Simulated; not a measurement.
**BSi2H3S: molecular dynamics (part 1 of 2)**

System: BSi2H3S.
Method: RKS B3LYP-D4/6-31G*.

It belongs to a series of runs on one base structure; here: dynamics from the start. Figures and captions count atoms from 1; the log counts them from 0 in places.

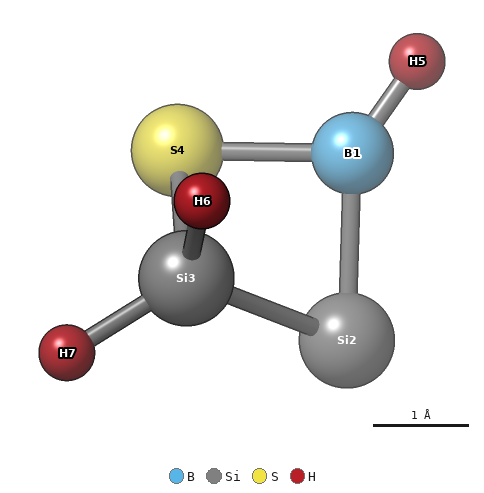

Fig. 1: The starting structure (ball-and-stick view, seen at a tilt; atoms are numbered from 1 in the order of the input).

Input:
```yaml
crystal:
  periodic: [false, false, false]
  atoms:
    - { symbol: B, position_ang: [-1.448299, -0.125937, -0.36492] }
    - { symbol: Si, position_ang: [-0.461719, 1.484581, -0.922818] }
    - { symbol: Si, position_ang: [1.047924, 0.265689, 0.389804] }
    - { symbol: S, position_ang: [-0.004921, -1.166514, -0.911053] }
    - { symbol: H, position_ang: [-2.506588, -0.588297, -0.089485] }
    - { symbol: H, position_ang: [0.867529, -0.142515, 1.806361] }
    - { symbol: H, position_ang: [2.506074, 0.272993, 0.09212] }
basis:
  gaussian: { orbitals: "6-31G*" }
hamiltonian:
  xc: b3lyp
  dispersion: d4
md:
  timestep: 0.5
  n_steps: 150
  ensemble: nvt_langevin
  temperature: 500.0
  initial_velocities: maxwell_boltzmann
  seed: 426890
  friction: 0.005
scf:
  lower_state_search: "off"
```

Run as:
```bash
dft run input.yaml --threads 1 --pin off --max-ram 2048MiB --backend cpu --events-out ev --progress --plain --runs-dir out
```

Log:
```
Engine: dft, aarch64-unknown-linux-gnu
Functional definition: B3LYP
  parameter a0 = 0.2
  parameter ax = 0.72
  parameter ac = 0.81
  exchange = (1 - a0 - ax)*slater_x + ax*b88_x + a0*exact_x
  correlation = (1 - ac)*vwn_rpa_c + ac*lyp_c
these checks for a lower state are left out or cut short: stability, starts, cluster_reference, orbital_swaps, neighbouring_geometries, increment
788 factors; integrals over basis functions are off by at most 7.6e-4 eV
mean field evaluation 1: about -27313.8006 eV, gradient 1.8e1 eV
mean field evaluation 2: about -27312.9859 eV, gradient 2.4e1 eV
mean field evaluation 4: about -27315.0367 eV, gradient 2.0e0 eV
mean field evaluation 8: about -27315.0660 eV, gradient 1.9e-1 eV
mean field evaluation 16: about -27315.0661 eV, gradient 3.0e-5 eV
mean field -27315.06612137 eV, -1003.8101651436 hartree, gradient 4.3e-6 eV, S^2 0.000000; 0 other end points of the search recorded, 0 dependent functions left out
the calculation of the forces begins
reference -27315.06636380 eV, -1003.8101740528 hartree; 26, 26 occupied and 52, 52 virtual orbitals, 788 factors
md step     0: t =     0.00 fs  T =   428.6 K  F+E_penalty+E_count = -27315.47014260 eV  E_kin = 0.387780 eV  (16 SCF iters)
these checks for a lower state are left out or cut short: stability, starts, cluster_reference, orbital_swaps, neighbouring_geometries, increment
788 factors; integrals over basis functions are off by at most 7.4e-4 eV
mean field -27315.05911265 eV, -1003.8099075779 hartree, gradient 1.5e-6 eV, S^2 0.000000; 0 other end points of the search recorded, 0 dependent functions left out
the calculation of the forces begins
reference -27315.05935518 eV, -1003.8099164906 hartree; 26, 26 occupied and 52, 52 virtual orbitals, 788 factors
md step     1: t =     0.50 fs  T =   430.2 K  F+E_penalty+E_count = -27315.46337512 eV  E_kin = 0.389223 eV  (22 SCF iters, 3 dispersion substeps)
[... from here on the SCF iterations and repeated set-up lines of each step are left out, up to the last step ...]
md step     2: t =     1.00 fs  T =   403.2 K  F+E_penalty+E_count = -27315.44310964 eV  E_kin = 0.364813 eV  (22 SCF iters, 3 dispersion substeps)
md step     3: t =     1.50 fs  T =   359.6 K  F+E_penalty+E_count = -27315.41167374 eV  E_kin = 0.325344 eV  (22 SCF iters, 3 dispersion substeps)
md step     4: t =     2.00 fs  T =   344.0 K  F+E_penalty+E_count = -27315.37345117 eV  E_kin = 0.311237 eV  (15 SCF iters, 3 dispersion substeps)
md step     5: t =     2.50 fs  T =   300.4 K  F+E_penalty+E_count = -27315.33515669 eV  E_kin = 0.271824 eV  (16 SCF iters, 3 dispersion substeps)
md step     6: t =     3.00 fs  T =   259.4 K  F+E_penalty+E_count = -27315.30472285 eV  E_kin = 0.234669 eV  (16 SCF iters, 3 dispersion substeps)
md step     7: t =     3.50 fs  T =   234.7 K  F+E_penalty+E_count = -27315.28603216 eV  E_kin = 0.212373 eV  (16 SCF iters, 3 dispersion substeps)
md step     8: t =     4.00 fs  T =   221.1 K  F+E_penalty+E_count = -27315.28075168 eV  E_kin = 0.200073 eV  (16 SCF iters, 3 dispersion substeps)
md step     9: t =     4.50 fs  T =   220.7 K  F+E_penalty+E_count = -27315.29162358 eV  E_kin = 0.199702 eV  (16 SCF iters, 3 dispersion substeps)
md step    10: t =     5.00 fs  T =   248.1 K  F+E_penalty+E_count = -27315.31504480 eV  E_kin = 0.224444 eV  (15 SCF iters, 3 dispersion substeps)
md step    11: t =     5.50 fs  T =   253.5 K  F+E_penalty+E_count = -27315.34212606 eV  E_kin = 0.229340 eV  (16 SCF iters, 3 dispersion substeps)
md step    12: t =     6.00 fs  T =   266.1 K  F+E_penalty+E_count = -27315.36556124 eV  E_kin = 0.240779 eV  (15 SCF iters, 3 dispersion substeps)
md step    13: t =     6.50 fs  T =   292.4 K  F+E_penalty+E_count = -27315.38036137 eV  E_kin = 0.264556 eV  (15 SCF iters, 3 dispersion substeps)
md step    14: t =     7.00 fs  T =   282.1 K  F+E_penalty+E_count = -27315.38256207 eV  E_kin = 0.255280 eV  (21 SCF iters, 3 dispersion substeps)
md step    15: t =     7.50 fs  T =   270.9 K  F+E_penalty+E_count = -27315.37168303 eV  E_kin = 0.245075 eV  (21 SCF iters, 3 dispersion substeps)
md step    16: t =     8.00 fs  T =   243.0 K  F+E_penalty+E_count = -27315.34994885 eV  E_kin = 0.219868 eV  (15 SCF iters, 3 dispersion substeps)
md step    17: t =     8.50 fs  T =   193.7 K  F+E_penalty+E_count = -27315.32129923 eV  E_kin = 0.175295 eV  (15 SCF iters, 3 dispersion substeps)
md step    18: t =     9.00 fs  T =   151.8 K  F+E_penalty+E_count = -27315.29166164 eV  E_kin = 0.137320 eV  (16 SCF iters, 3 dispersion substeps)
md step    19: t =     9.50 fs  T =   105.9 K  F+E_penalty+E_count = -27315.26684412 eV  E_kin = 0.095851 eV  (15 SCF iters, 3 dispersion substeps)
md step    20: t =    10.00 fs  T =    89.5 K  F+E_penalty+E_count = -27315.24985147 eV  E_kin = 0.081022 eV  (15 SCF iters, 3 dispersion substeps)
md step    21: t =    10.50 fs  T =    83.8 K  F+E_penalty+E_count = -27315.24296670 eV  E_kin = 0.075805 eV  (15 SCF iters, 3 dispersion substeps)
md step    22: t =    11.00 fs  T =    99.6 K  F+E_penalty+E_count = -27315.24618017 eV  E_kin = 0.090090 eV  (15 SCF iters, 3 dispersion substeps)
md step    23: t =    11.50 fs  T =   118.2 K  F+E_penalty+E_count = -27315.25867793 eV  E_kin = 0.106923 eV  (15 SCF iters, 3 dispersion substeps)
md step    24: t =    12.00 fs  T =   131.2 K  F+E_penalty+E_count = -27315.27894506 eV  E_kin = 0.118671 eV  (15 SCF iters, 3 dispersion substeps)
md step    25: t =    12.50 fs  T =   163.7 K  F+E_penalty+E_count = -27315.30480447 eV  E_kin = 0.148107 eV  (15 SCF iters, 3 dispersion substeps)
md step    26: t =    13.00 fs  T =   200.1 K  F+E_penalty+E_count = -27315.33308718 eV  E_kin = 0.181066 eV  (15 SCF iters, 3 dispersion substeps)
md step    27: t =    13.50 fs  T =   242.0 K  F+E_penalty+E_count = -27315.35880458 eV  E_kin = 0.218995 eV  (15 SCF iters, 3 dispersion substeps)
md step    28: t =    14.00 fs  T =   279.2 K  F+E_penalty+E_count = -27315.37851074 eV  E_kin = 0.252590 eV  (15 SCF iters, 3 dispersion substeps)
md step    29: t =    14.50 fs  T =   293.8 K  F+E_penalty+E_count = -27315.38945807 eV  E_kin = 0.265853 eV  (15 SCF iters, 3 dispersion substeps)
md step    30: t =    15.00 fs  T =   321.5 K  F+E_penalty+E_count = -27315.39030893 eV  E_kin = 0.290882 eV  (16 SCF iters, 3 dispersion substeps)
md step    31: t =    15.50 fs  T =   321.3 K  F+E_penalty+E_count = -27315.37976216 eV  E_kin = 0.290739 eV  (22 SCF iters, 3 dispersion substeps)
md step    32: t =    16.00 fs  T =   300.6 K  F+E_penalty+E_count = -27315.35953787 eV  E_kin = 0.271995 eV  (16 SCF iters, 3 dispersion substeps)
md step    33: t =    16.50 fs  T =   271.9 K  F+E_penalty+E_count = -27315.33434543 eV  E_kin = 0.245994 eV  (15 SCF iters, 3 dispersion substeps)
md step    34: t =    17.00 fs  T =   262.3 K  F+E_penalty+E_count = -27315.30791868 eV  E_kin = 0.237351 eV  (15 SCF iters, 3 dispersion substeps)
md step    35: t =    17.50 fs  T =   255.3 K  F+E_penalty+E_count = -27315.28471870 eV  E_kin = 0.231006 eV  (16 SCF iters, 3 dispersion substeps)
md step    36: t =    18.00 fs  T =   247.6 K  F+E_penalty+E_count = -27315.27064670 eV  E_kin = 0.224032 eV  (15 SCF iters, 3 dispersion substeps)
md step    37: t =    18.50 fs  T =   250.1 K  F+E_penalty+E_count = -27315.27026475 eV  E_kin = 0.226320 eV  (15 SCF iters, 3 dispersion substeps)
md step    38: t =    19.00 fs  T =   262.2 K  F+E_penalty+E_count = -27315.28265933 eV  E_kin = 0.237248 eV  (16 SCF iters, 3 dispersion substeps)
md step    39: t =    19.50 fs  T =   277.6 K  F+E_penalty+E_count = -27315.30497675 eV  E_kin = 0.251181 eV  (15 SCF iters, 3 dispersion substeps)
md step    40: t =    20.00 fs  T =   317.5 K  F+E_penalty+E_count = -27315.33445266 eV  E_kin = 0.287283 eV  (15 SCF iters, 3 dispersion substeps)
md step    41: t =    20.50 fs  T =   364.4 K  F+E_penalty+E_count = -27315.36261667 eV  E_kin = 0.329726 eV  (15 SCF iters, 3 dispersion substeps)
md step    42: t =    21.00 fs  T =   398.8 K  F+E_penalty+E_count = -27315.38167605 eV  E_kin = 0.360866 eV  (22 SCF iters, 3 dispersion substeps)
md step    43: t =    21.50 fs  T =   411.5 K  F+E_penalty+E_count = -27315.38738903 eV  E_kin = 0.372357 eV  (22 SCF iters, 3 dispersion substeps)
md step    44: t =    22.00 fs  T =   421.4 K  F+E_penalty+E_count = -27315.37895581 eV  E_kin = 0.381318 eV  (22 SCF iters, 3 dispersion substeps)
md step    45: t =    22.50 fs  T =   419.9 K  F+E_penalty+E_count = -27315.35733786 eV  E_kin = 0.379894 eV  (22 SCF iters, 3 dispersion substeps)
md step    46: t =    23.00 fs  T =   404.3 K  F+E_penalty+E_count = -27315.32576176 eV  E_kin = 0.365863 eV  (22 SCF iters, 3 dispersion substeps)
md step    47: t =    23.50 fs  T =   346.9 K  F+E_penalty+E_count = -27315.29090172 eV  E_kin = 0.313898 eV  (15 SCF iters, 3 dispersion substeps)
md step    48: t =    24.00 fs  T =   326.3 K  F+E_penalty+E_count = -27315.25857065 eV  E_kin = 0.295280 eV  (15 SCF iters, 3 dispersion substeps)
md step    49: t =    24.50 fs  T =   297.7 K  F+E_penalty+E_count = -27315.23128778 eV  E_kin = 0.269407 eV  (15 SCF iters, 3 dispersion substeps)
md step    50: t =    25.00 fs  T =   269.0 K  F+E_penalty+E_count = -27315.20902948 eV  E_kin = 0.243384 eV  (16 SCF iters, 3 dispersion substeps)
md step    51: t =    25.50 fs  T =   242.6 K  F+E_penalty+E_count = -27315.19125702 eV  E_kin = 0.219467 eV  (15 SCF iters, 3 dispersion substeps)
md step    52: t =    26.00 fs  T =   231.2 K  F+E_penalty+E_count = -27315.17796993 eV  E_kin = 0.209152 eV  (15 SCF iters, 3 dispersion substeps)
md step    53: t =    26.50 fs  T =   215.4 K  F+E_penalty+E_count = -27315.17016642 eV  E_kin = 0.194857 eV  (14 SCF iters, 3 dispersion substeps)
md step    54: t =    27.00 fs  T =   219.4 K  F+E_penalty+E_count = -27315.16866698 eV  E_kin = 0.198553 eV  (14 SCF iters, 3 dispersion substeps)
md step    55: t =    27.50 fs  T =   234.1 K  F+E_penalty+E_count = -27315.17312778 eV  E_kin = 0.211802 eV  (14 SCF iters, 3 dispersion substeps)
md step    56: t =    28.00 fs  T =   243.4 K  F+E_penalty+E_count = -27315.18208858 eV  E_kin = 0.220247 eV  (15 SCF iters, 3 dispersion substeps)
md step    57: t =    28.50 fs  T =   271.6 K  F+E_penalty+E_count = -27315.19476357 eV  E_kin = 0.245751 eV  (15 SCF iters, 3 dispersion substeps)
md step    58: t =    29.00 fs  T =   297.3 K  F+E_penalty+E_count = -27315.21084053 eV  E_kin = 0.268980 eV  (15 SCF iters, 3 dispersion substeps)
md step    59: t =    29.50 fs  T =   318.3 K  F+E_penalty+E_count = -27315.22740445 eV  E_kin = 0.288040 eV  (15 SCF iters, 3 dispersion substeps)
md step    60: t =    30.00 fs  T =   338.7 K  F+E_penalty+E_count = -27315.24111733 eV  E_kin = 0.306498 eV  (15 SCF iters, 3 dispersion substeps)
md step    61: t =    30.50 fs  T =   349.8 K  F+E_penalty+E_count = -27315.24807985 eV  E_kin = 0.316473 eV  (22 SCF iters, 3 dispersion substeps)
md step    62: t =    31.00 fs  T =   337.0 K  F+E_penalty+E_count = -27315.24616748 eV  E_kin = 0.304882 eV  (22 SCF iters, 3 dispersion substeps)
md step    63: t =    31.50 fs  T =   344.3 K  F+E_penalty+E_count = -27315.23564708 eV  E_kin = 0.311566 eV  (22 SCF iters, 3 dispersion substeps)
md step    64: t =    32.00 fs  T =   300.5 K  F+E_penalty+E_count = -27315.21824929 eV  E_kin = 0.271895 eV  (15 SCF iters, 3 dispersion substeps)
md step    65: t =    32.50 fs  T =   283.9 K  F+E_penalty+E_count = -27315.19925370 eV  E_kin = 0.256907 eV  (15 SCF iters, 3 dispersion substeps)
md step    66: t =    33.00 fs  T =   245.7 K  F+E_penalty+E_count = -27315.18403517 eV  E_kin = 0.222301 eV  (15 SCF iters, 3 dispersion substeps)
md step    67: t =    33.50 fs  T =   233.4 K  F+E_penalty+E_count = -27315.17711148 eV  E_kin = 0.211220 eV  (15 SCF iters, 3 dispersion substeps)
md step    68: t =    34.00 fs  T =   226.7 K  F+E_penalty+E_count = -27315.18149180 eV  E_kin = 0.205135 eV  (15 SCF iters, 3 dispersion substeps)
md step    69: t =    34.50 fs  T =   260.0 K  F+E_penalty+E_count = -27315.19677663 eV  E_kin = 0.235291 eV  (15 SCF iters, 3 dispersion substeps)
md step    70: t =    35.00 fs  T =   290.7 K  F+E_penalty+E_count = -27315.21969395 eV  E_kin = 0.263026 eV  (15 SCF iters, 3 dispersion substeps)
md step    71: t =    35.50 fs  T =   325.0 K  F+E_penalty+E_count = -27315.24590962 eV  E_kin = 0.294061 eV  (15 SCF iters, 3 dispersion substeps)
md step    72: t =    36.00 fs  T =   366.7 K  F+E_penalty+E_count = -27315.26871799 eV  E_kin = 0.331817 eV  (15 SCF iters, 3 dispersion substeps)
md step    73: t =    36.50 fs  T =   397.5 K  F+E_penalty+E_count = -27315.28468371 eV  E_kin = 0.359648 eV  (22 SCF iters, 3 dispersion substeps)
md step    74: t =    37.00 fs  T =   406.0 K  F+E_penalty+E_count = -27315.29072213 eV  E_kin = 0.367361 eV  (22 SCF iters, 3 dispersion substeps)
md step    75: t =    37.50 fs  T =   400.3 K  F+E_penalty+E_count = -27315.28501239 eV  E_kin = 0.362191 eV  (22 SCF iters, 3 dispersion substeps)
md step    76: t =    38.00 fs  T =   389.0 K  F+E_penalty+E_count = -27315.26820405 eV  E_kin = 0.352019 eV  (22 SCF iters, 3 dispersion substeps)
md step    77: t =    38.50 fs  T =   376.4 K  F+E_penalty+E_count = -27315.24296551 eV  E_kin = 0.340593 eV  (15 SCF iters, 3 dispersion substeps)
md step    78: t =    39.00 fs  T =   336.4 K  F+E_penalty+E_count = -27315.21382079 eV  E_kin = 0.304384 eV  (15 SCF iters, 3 dispersion substeps)
md step    79: t =    39.50 fs  T =   314.8 K  F+E_penalty+E_count = -27315.18351864 eV  E_kin = 0.284817 eV  (15 SCF iters, 3 dispersion substeps)
md step    80: t =    40.00 fs  T =   286.3 K  F+E_penalty+E_count = -27315.15412823 eV  E_kin = 0.259049 eV  (16 SCF iters, 3 dispersion substeps)
md step    81: t =    40.50 fs  T =   257.0 K  F+E_penalty+E_count = -27315.12930718 eV  E_kin = 0.232575 eV  (15 SCF iters, 3 dispersion substeps)
md step    82: t =    41.00 fs  T =   232.5 K  F+E_penalty+E_count = -27315.11184306 eV  E_kin = 0.210394 eV  (15 SCF iters, 3 dispersion substeps)
md step    83: t =    41.50 fs  T =   231.7 K  F+E_penalty+E_count = -27315.10386098 eV  E_kin = 0.209648 eV  (14 SCF iters, 3 dispersion substeps)
md step    84: t =    42.00 fs  T =   249.3 K  F+E_penalty+E_count = -27315.10559665 eV  E_kin = 0.225555 eV  (15 SCF iters, 3 dispersion substeps)
md step    85: t =    42.50 fs  T =   273.4 K  F+E_penalty+E_count = -27315.11707844 eV  E_kin = 0.247401 eV  (15 SCF iters, 3 dispersion substeps)
md step    86: t =    43.00 fs  T =   277.1 K  F+E_penalty+E_count = -27315.13609744 eV  E_kin = 0.250758 eV  (16 SCF iters, 3 dispersion substeps)
md step    87: t =    43.50 fs  T =   306.0 K  F+E_penalty+E_count = -27315.15907254 eV  E_kin = 0.276895 eV  (16 SCF iters, 3 dispersion substeps)
md step    88: t =    44.00 fs  T =   349.5 K  F+E_penalty+E_count = -27315.18426941 eV  E_kin = 0.316275 eV  (15 SCF iters, 3 dispersion substeps)
md step    89: t =    44.50 fs  T =   382.8 K  F+E_penalty+E_count = -27315.20639971 eV  E_kin = 0.346405 eV  (15 SCF iters, 3 dispersion substeps)
md step    90: t =    45.00 fs  T =   385.1 K  F+E_penalty+E_count = -27315.21961147 eV  E_kin = 0.348477 eV  (23 SCF iters, 3 dispersion substeps)
md step    91: t =    45.50 fs  T =   394.5 K  F+E_penalty+E_count = -27315.22166420 eV  E_kin = 0.356949 eV  (23 SCF iters, 3 dispersion substeps)
md step    92: t =    46.00 fs  T =   382.0 K  F+E_penalty+E_count = -27315.21224053 eV  E_kin = 0.345630 eV  (23 SCF iters, 3 dispersion substeps)
md step    93: t =    46.50 fs  T =   353.0 K  F+E_penalty+E_count = -27315.19343967 eV  E_kin = 0.319405 eV  (16 SCF iters, 3 dispersion substeps)
md step    94: t =    47.00 fs  T =   330.2 K  F+E_penalty+E_count = -27315.16976362 eV  E_kin = 0.298780 eV  (16 SCF iters, 3 dispersion substeps)
md step    95: t =    47.50 fs  T =   292.6 K  F+E_penalty+E_count = -27315.14971101 eV  E_kin = 0.264766 eV  (16 SCF iters, 3 dispersion substeps)
md step    96: t =    48.00 fs  T =   287.8 K  F+E_penalty+E_count = -27315.14079377 eV  E_kin = 0.260364 eV  (16 SCF iters, 3 dispersion substeps)
md step    97: t =    48.50 fs  T =   306.2 K  F+E_penalty+E_count = -27315.14572255 eV  E_kin = 0.277100 eV  (15 SCF iters, 3 dispersion substeps)
md step    98: t =    49.00 fs  T =   334.4 K  F+E_penalty+E_count = -27315.16572328 eV  E_kin = 0.302544 eV  (16 SCF iters, 3 dispersion substeps)
md step    99: t =    49.50 fs  T =   380.5 K  F+E_penalty+E_count = -27315.19731717 eV  E_kin = 0.344320 eV  (15 SCF iters, 3 dispersion substeps)
md step   100: t =    50.00 fs  T =   416.7 K  F+E_penalty+E_count = -27315.23195734 eV  E_kin = 0.377079 eV  (15 SCF iters, 3 dispersion substeps)
md step   101: t =    50.50 fs  T =   468.7 K  F+E_penalty+E_count = -27315.26197303 eV  E_kin = 0.424108 eV  (23 SCF iters, 3 dispersion substeps)
md step   102: t =    51.00 fs  T =   479.6 K  F+E_penalty+E_count = -27315.28139772 eV  E_kin = 0.433959 eV  (23 SCF iters, 3 dispersion substeps)
md step   103: t =    51.50 fs  T =   464.5 K  F+E_penalty+E_count = -27315.28764339 eV  E_kin = 0.420293 eV  (23 SCF iters, 3 dispersion substeps)
md step   104: t =    52.00 fs  T =   455.3 K  F+E_penalty+E_count = -27315.28141535 eV  E_kin = 0.411983 eV  (23 SCF iters, 3 dispersion substeps)
md step   105: t =    52.50 fs  T =   449.7 K  F+E_penalty+E_count = -27315.26460173 eV  E_kin = 0.406853 eV  (22 SCF iters, 3 dispersion substeps)
md step   106: t =    53.00 fs  T =   424.9 K  F+E_penalty+E_count = -27315.24083419 eV  E_kin = 0.384464 eV  (16 SCF iters, 3 dispersion substeps)
md step   107: t =    53.50 fs  T =   401.6 K  F+E_penalty+E_count = -27315.21445449 eV  E_kin = 0.363344 eV  (15 SCF iters, 3 dispersion substeps)
md step   108: t =    54.00 fs  T =   353.0 K  F+E_penalty+E_count = -27315.18922337 eV  E_kin = 0.319439 eV  (15 SCF iters, 3 dispersion substeps)
md step   109: t =    54.50 fs  T =   319.4 K  F+E_penalty+E_count = -27315.16945016 eV  E_kin = 0.289003 eV  (15 SCF iters, 3 dispersion substeps)
md step   110: t =    55.00 fs  T =   303.2 K  F+E_penalty+E_count = -27315.15750180 eV  E_kin = 0.274339 eV  (16 SCF iters, 3 dispersion substeps)
md step   111: t =    55.50 fs  T =   313.8 K  F+E_penalty+E_count = -27315.15135027 eV  E_kin = 0.283888 eV  (15 SCF iters, 3 dispersion substeps)
md step   112: t =    56.00 fs  T =   320.4 K  F+E_penalty+E_count = -27315.15022760 eV  E_kin = 0.289911 eV  (15 SCF iters, 3 dispersion substeps)
md step   113: t =    56.50 fs  T =   311.5 K  F+E_penalty+E_count = -27315.15419369 eV  E_kin = 0.281877 eV  (16 SCF iters, 3 dispersion substeps)
md step   114: t =    57.00 fs  T =   319.3 K  F+E_penalty+E_count = -27315.16193205 eV  E_kin = 0.288888 eV  (16 SCF iters, 3 dispersion substeps)
md step   115: t =    57.50 fs  T =   351.4 K  F+E_penalty+E_count = -27315.17143250 eV  E_kin = 0.317923 eV  (16 SCF iters, 3 dispersion substeps)
```

The B3LYP-D4/6-31G* dynamics run behind this (7 atoms in its input) took 5.1 min of wall time on one thread of Arm Neoverse V2, with a peak memory of 0.14 GiB. The host was shared with other jobs. The program was a development build.
